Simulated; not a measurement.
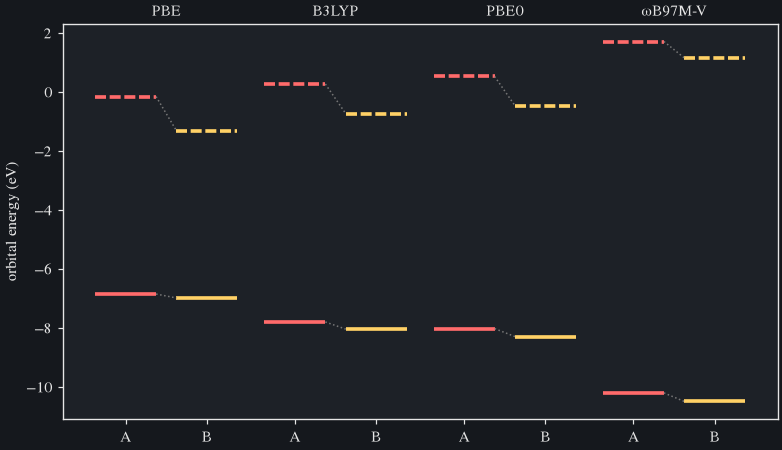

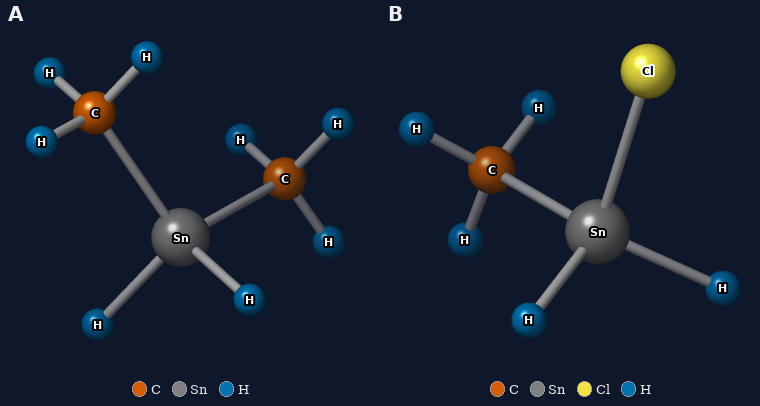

One change: A, C₂H₈Sn (SMILES [CH3][SnH2][CH3]), becomes B, CH₅ClSn (SMILES [CH3][SnH2][Cl]). CH₃ on Sn is replaced by Cl. HOMO (solid) and LUMO (dashed) computed in def2-TZVPP at PBE0-D4/def2-TZVP geometries, both minima by their frequencies, gas phase. Empty levels above zero depend strongly on the basis.

Q: What does the change do to HOMO and LUMO?

A: PBE: the HOMO falls by 0.13 eV, the LUMO falls by 1.16 eV, and the separation goes from 6.69 to 5.67 eV. B3LYP: the HOMO falls by 0.24 eV, the LUMO falls by 1.00 eV, and the separation goes from 8.07 to 7.31 eV. PBE0: the HOMO falls by 0.27 eV, the LUMO falls by 0.99 eV, and the separation goes from 8.55 to 7.83 eV. ωB97M-V: the HOMO falls by 0.29 eV, the LUMO falls by 0.55 eV, and the separation goes from 11.91 to 11.65 eV.

Q: Do the functionals agree on the effect?

A: They agree on the direction for both levels; the HOMO shift lies between −0.29 and −0.13 eV and the LUMO shift between −1.16 and −0.55 eV, while the separations themselves differ by up to 6.0 eV between functionals.

Known limits of this run: core potentials past krypton; spin-orbit coupling is left out, and with Sn it can shift these values.
